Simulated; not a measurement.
## Run report: CH$_{5}$F$_{3}$Ge, nudged elastic band

CH$_{5}$F$_{3}$Ge, computed with RKS B3LYP/def2-SVP.

One setting was made poor on purpose. It belongs to a series of runs on one base structure; here: band between the two ends. Figures and captions count atoms from 1; the log counts them from 0 in places.

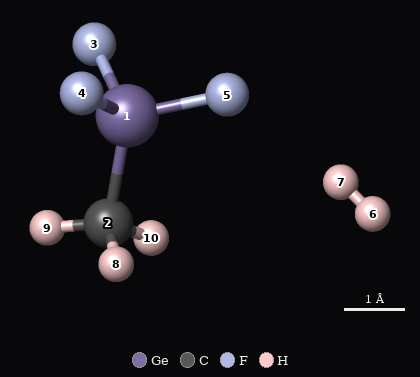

**Figure 1.** The input geometry (ball-and-stick view, seen at a tilt; atoms are numbered from 1 in the order of the input). Sticks mark near contacts.

### Input file
```yaml
crystal:
  periodic: [false, false, false]
  atoms:
    - { symbol: Ge, position_ang: [-1.112665, 0.151208, -0.045838] }
    - { symbol: C, position_ang: [0.108839, -0.876733, -1.121821] }
    - { symbol: F, position_ang: [-2.176769, 1.144359, -0.973167] }
    - { symbol: F, position_ang: [-2.136886, -0.817138, 0.949988] }
    - { symbol: F, position_ang: [-0.316614, 1.235686, 1.042903] }
    - { symbol: H, position_ang: [2.672535, 1.146987, 2.168865] }
    - { symbol: H, position_ang: [1.947704, 1.222963, 1.948867] }
    - { symbol: H, position_ang: [0.563333, -1.662088, -0.502027] }
    - { symbol: H, position_ang: [-0.441536, -1.333374, -1.956158] }
    - { symbol: H, position_ang: [0.892161, -0.21197, -1.51171] }
basis:
  gaussian: { orbitals: def2-SVP }
hamiltonian:
  xc: b3lyp
neb:
  order_check: false
  images: 2
  f_tol: 0.05
  max_iterations: 60
  climbing: false
  final_atoms:
    - { symbol: Ge, position_ang: [-0.91876986, 1.28368777, 0.93586146] }
    - { symbol: C, position_ang: [1.00336979, -1.25042765, -0.94806235] }
    - { symbol: F, position_ang: [-1.71120733, 0.96811384, -0.56074061] }
    - { symbol: F, position_ang: [-0.92022217, -0.19443128, 1.82178405] }
    - { symbol: F, position_ang: [-1.94465351, 2.36202648, 1.80055402] }
    - { symbol: H, position_ang: [0.72525068, -1.43287943, 0.10062111] }
    - { symbol: H, position_ang: [0.47914464, 1.84920767, 0.74967935] }
    - { symbol: H, position_ang: [1.13857522, -2.21538434, -1.45683985] }
    - { symbol: H, position_ang: [0.20324351, -0.68703908, -1.45033506] }
    - { symbol: H, position_ang: [1.94537102, -0.68297399, -0.99262012] }
  initial_path:
    images:
      - { positions_ang: [[-1.112665, 0.151208, -0.045838], [0.108839, -0.876733, -1.121821], [-2.176769, 1.144359, -0.973167], [-2.136886, -0.817138, 0.949988], [-0.316614, 1.235686, 1.042903], [2.672535, 1.146987, 2.168865], [1.947704, 1.222963, 1.948867], [0.563333, -1.662088, -0.502027], [-0.441536, -1.333374, -1.956158], [0.892161, -0.21197, -1.51171]] }
      - { positions_ang: [[-0.95783451, 0.40704854, 0.19216013], [0.48857268, -0.7403008, -0.91815158], [-2.349439, 0.93166629, -0.62000791], [-1.68037023, -0.49957362, 1.44372255], [-0.4243782, 1.8702606, 0.75007711], [1.57184935, 0.24940429, 1.03960865], [1.21287104, 0.60510463, 1.51268714], [0.74498713, -1.62188671, -0.34731762], [0.07519255, -1.11119115, -1.8617229], [1.3186512, -0.09063207, -1.19115356]] }
      - { positions_ang: [[-0.8932028, 0.7845418, 0.51939328], [0.78674961, -0.86486568, -0.86023203], [-2.19425178, 0.8729179, -0.48253245], [-1.27481562, -0.29200471, 1.73432123], [-0.96705803, 2.24570742, 1.00262745], [0.92275457, -0.61055118, 0.35019403], [0.72335125, 0.81385285, 1.11295792], [0.93673453, -1.80631883, -0.66558857], [0.29011906, -0.89574618, -1.69311525], [1.66972121, -0.2476334, -1.0181236]] }
      - { positions_ang: [[-0.91876986, 1.28368777, 0.93586146], [1.00336979, -1.25042765, -0.94806235], [-1.71120733, 0.96811384, -0.56074061], [-0.92022217, -0.19443128, 1.82178405], [-1.94465351, 2.36202648, 1.80055402], [0.72525068, -1.43287943, 0.10062111], [0.47914464, 1.84920767, 0.74967935], [1.13857522, -2.21538434, -1.45683985], [0.20324351, -0.68703908, -1.45033506], [1.94537102, -0.68297399, -0.99262012]] }
```

Machine: 2 threads of Intel Xeon (Sapphire Rapids), 16 GiB of memory available, shared host.

Launch command:
```bash
dft run input.yaml --threads 2 --pin off --max-ram 3072MiB --backend cpu --events-out ev --progress --plain --runs-dir out
```

### The program's output
```
Engine: dft, x86_64-unknown-linux-gnu
Functional definition: B3LYP
  parameter a0 = 0.2
  parameter ax = 0.72
  parameter ac = 0.81
  exchange = (1 - a0 - ax)*slater_x + ax*b88_x + a0*exact_x
  correlation = (1 - ac)*vwn_rpa_c + ac*lyp_c
1185 factors; integrals over basis functions are off by at most 2.8e-4 eV
mean field evaluation 1: about -65768.6615 eV, gradient 6.8e1 eV
mean field evaluation 2: about -65760.5581 eV, gradient 1.0e2 eV
mean field evaluation 4: about -65776.9621 eV, gradient 2.9e0 eV
mean field evaluation 8: about -65776.9934 eV, gradient 2.3e-2 eV
mean field -65776.99340328 eV, -2417.2599223231 hartree, gradient 5.0e-5 eV, S^2 0.000000; 0 other end points of the search recorded, 0 dependent functions left out
the calculation of the forces begins
reference -65776.99365773 eV, -2417.2599316740 hartree; 35, 35 occupied and 78, 78 virtual orbitals, 1185 factors
1183 factors; integrals over basis functions are off by at most 1.2e-3 eV
mean field evaluation 16: about -65757.6370 eV, gradient 1.1e2 eV
mean field -65777.26760630 eV, -2417.2699990983 hartree, gradient 4.1e-5 eV, S^2 0.000000; 0 other end points of the search recorded, 0 dependent functions left out
[... from here on the field's lines of each further geometry are left out, up to the last ...]
NEB iter   1: max|band force component| = 9.981e0 eV/Å  barrier→ = 5.4696 eV  barrier← = 5.7438 eV  Δτ_max = 0.1982 Å  (102 SCF iters)
NEB iter   2: max|band force component| = 3.474e0 eV/Å  barrier→ = 2.0852 eV  barrier← = 2.3595 eV  Δτ_max = 0.1957 Å  (61 SCF iters)
NEB iter   3: max|band force component| = 1.453e0 eV/Å  barrier→ = 1.0500 eV  barrier← = 1.3242 eV  Δτ_max = 0.2000 Å  (62 SCF iters)
NEB iter   4: max|band force component| = 9.380e-1 eV/Å  barrier→ = 0.5368 eV  barrier← = 0.8110 eV  Δτ_max = 0.2000 Å  (63 SCF iters)
NEB iter   5: max|band force component| = 7.776e-1 eV/Å  barrier→ = 0.3716 eV  barrier← = 0.6458 eV  Δτ_max = 0.1318 Å  (57 SCF iters)
NEB iter   6: max|band force component| = 2.874e-1 eV/Å  barrier→ = 0.2338 eV  barrier← = 0.5080 eV  Δτ_max = 0.0392 Å  (58 SCF iters)
NEB iter   7: max|band force component| = 2.149e-1 eV/Å  barrier→ = 0.2015 eV  barrier← = 0.4757 eV  Δτ_max = 0.0594 Å  (51 SCF iters)
NEB iter   8: max|band force component| = 9.021e-2 eV/Å  barrier→ = 0.1917 eV  barrier← = 0.4659 eV  Δτ_max = 0.0123 Å  (57 SCF iters)
NEB iter   9: max|band force component| = 5.235e-2 eV/Å  barrier→ = 0.1972 eV  barrier← = 0.4714 eV  Δτ_max = 0.0150 Å  (52 SCF iters)
the calculation of the forces begins
reference -65776.83431598 eV, -2417.2540759728 hartree; 35, 35 occupied and 78, 78 virtual orbitals, 1185 factors
1185 factors; integrals over basis functions are off by at most 1.1e-3 eV
mean field -65776.79203748 eV, -2417.2525222664 hartree, gradient 1.1e-5 eV, S^2 0.000000; 1 other end points of the search recorded, 0 dependent functions left out
the calculation of the forces begins
reference -65776.79226941 eV, -2417.2525307896 hartree; 35, 35 occupied and 78, 78 virtual orbitals, 1185 factors
NEB iter  10: max|band force component| = 2.546e-2 eV/Å  barrier→ = 0.2014 eV  barrier← = 0.4756 eV  Δτ_max = 0.0000 Å  (106 SCF iters)
```

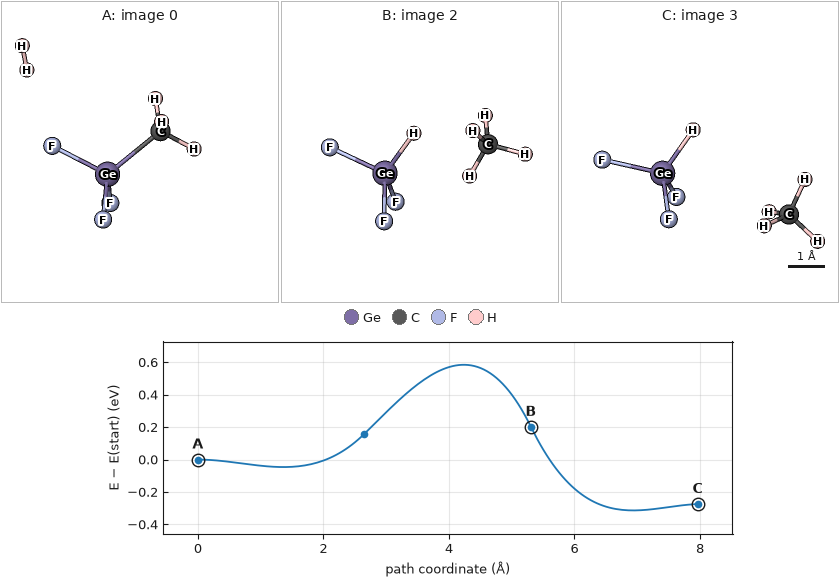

**Figure 2.** Images of the last band (counted from 0; ball-and-stick, seen at a tilt) above the energy along the path; the line is a cubic interpolation that uses the forces. The highest image is number 2, 0.201 eV above the start and 0.476 eV above the end; the end lies 0.274 eV below the start. The path is 7.96 Å long. The band converged in 10 iterations.

```
Total energy: -65776.79226941 eV, -2417.2525307896 hartree
Atom 0 at    -0.923581     0.851252     0.868980 Å, force    -0.006621     0.218004     0.326718 eV/Å
Atom 1 at     1.012988    -0.897310    -0.882012 Å, force     0.303476    -0.143231     0.048804 eV/Å
Atom 2 at    -1.674733     0.574536    -0.664668 Å, force     0.271603    -0.036076     0.068638 eV/Å
Atom 3 at    -1.945978    -0.057435     1.915111 Å, force    -0.155371     0.143104     0.149208 eV/Å
Atom 4 at    -1.071524     2.557568     1.015680 Å, force    -0.317172     0.248902     0.183311 eV/Å
Atom 5 at     1.270601    -0.585631     0.147097 Å, force    -0.182190    -0.246286    -0.516648 eV/Å
Atom 6 at     0.518600     0.571955     1.286396 Å, force    -0.372130     0.081983    -0.158507 eV/Å
Atom 7 at     1.297582    -1.947687    -0.974688 Å, force     0.225456    -0.195018    -0.266141 eV/Å
Atom 8 at    -0.053416    -0.811137    -1.134063 Å, force     0.064338     0.060463     0.282363 eV/Å
Atom 9 at     1.569562    -0.256211    -1.577930 Å, force     0.168610    -0.131844    -0.117746 eV/Å
Dipole moment:     0.533692    -0.196072     0.010714 e Å
this run last wrote the band of iteration 10 to [file]
```

### The last band as extended XYZ (Å, eV, eV/Å)
```
10
Properties=species:S:1:pos:R:3:forces:R:3 image=0 energy=-65776.99340
Ge   -1.1127    0.1512   -0.0458   -0.0139   0.0091   0.0122
C     0.1088   -0.8767   -1.1218    0.0000   0.0006   0.0042
F    -2.1768    1.1444   -0.9732    0.0044  -0.0011  -0.0045
F    -2.1369   -0.8171    0.9500    0.0016  -0.0047  -0.0047
F    -0.3166    1.2357    1.0429    0.0055  -0.0033  -0.0021
H     2.6725    1.1470    2.1689    0.0001  -0.0001  -0.0007
H     1.9477    1.2230    1.9489    0.0000   0.0000   0.0003
H     0.5633   -1.6621   -0.5020    0.0026   0.0018   0.0005
H    -0.4415   -1.3334   -1.9562    0.0009  -0.0006  -0.0004
H     0.8922   -0.2120   -1.5117   -0.0012  -0.0016  -0.0048
10
Properties=species:S:1:pos:R:3:forces:R:3 image=1 energy=-65776.83409
Ge   -0.9088    0.3779    0.1199    0.0056  -0.0918  -0.1369
C     0.3890   -0.6327   -0.9201   -0.1223   0.0426  -0.0155
F    -2.3030    0.6272   -0.8670   -0.1141   0.0208  -0.0321
F    -1.5100   -0.3781    1.5520    0.0831  -0.0600  -0.0686
F    -0.4780    1.9744    0.6320    0.1210  -0.1085  -0.0580
H     1.6268   -0.0668    1.3042    0.0643   0.0965   0.2187
H     1.3309    0.5710    1.5933    0.1615  -0.0092   0.0577
H     0.7926   -1.4948   -0.3704   -0.1028   0.0870   0.1053
H    -0.1562   -0.9929   -1.8003   -0.0244  -0.0325  -0.1286
H     1.2167    0.0147   -1.2437   -0.0719   0.0551   0.0580
10
Properties=species:S:1:pos:R:3:forces:R:3 image=2 energy=-65776.79204
Ge   -0.9236    0.8513    0.8690   -0.0066   0.2180   0.3267
C     1.0130   -0.8973   -0.8820    0.3035  -0.1432   0.0488
F    -1.6747    0.5745   -0.6647    0.2716  -0.0361   0.0686
F    -1.9460   -0.0574    1.9151   -0.1554   0.1431   0.1492
F    -1.0715    2.5576    1.0157   -0.3172   0.2489   0.1833
H     1.2706   -0.5856    0.1471   -0.1822  -0.2463  -0.5166
H     0.5186    0.5720    1.2864   -0.3721   0.0820  -0.1585
H     1.2976   -1.9477   -0.9747    0.2255  -0.1950  -0.2661
H    -0.0534   -0.8111   -1.1341    0.0643   0.0605   0.2824
H     1.5696   -0.2562   -1.5779    0.1686  -0.1318  -0.1177
10
Properties=species:S:1:pos:R:3:forces:R:3 image=3 energy=-65777.26761
Ge   -0.9188    1.2837    0.9359   -0.0141  -0.0112   0.0167
C     1.0034   -1.2504   -0.9481    0.0019   0.0106   0.0114
F    -1.7112    0.9681   -0.5607    0.0056   0.0019   0.0094
F    -0.9202   -0.1944    1.8218   -0.0027   0.0271  -0.0147
F    -1.9447    2.3620    1.8006    0.0158  -0.0165  -0.0103
H     0.7253   -1.4329    0.1006    0.0051   0.0064  -0.0231
H     0.4791    1.8492    0.7497   -0.0058   0.0007  -0.0002
H     1.1386   -2.2154   -1.4568    0.0010   0.0041  -0.0006
H     0.2032   -0.6870   -1.4503    0.0123  -0.0100   0.0099
H     1.9454   -0.6830   -0.9926   -0.0191  -0.0131   0.0016
```

### Summary

```tsv
quantity	value
outcome	converged
highest image above the start	0.201 eV
highest image above the end	0.476 eV
wall time	55 s (CPU time 1.8 min)
peak memory	0.29 GiB
```

### Remarks

A deliberately poor setting: few images. Whether the highest image is a saddle point, and of what order, was not checked.
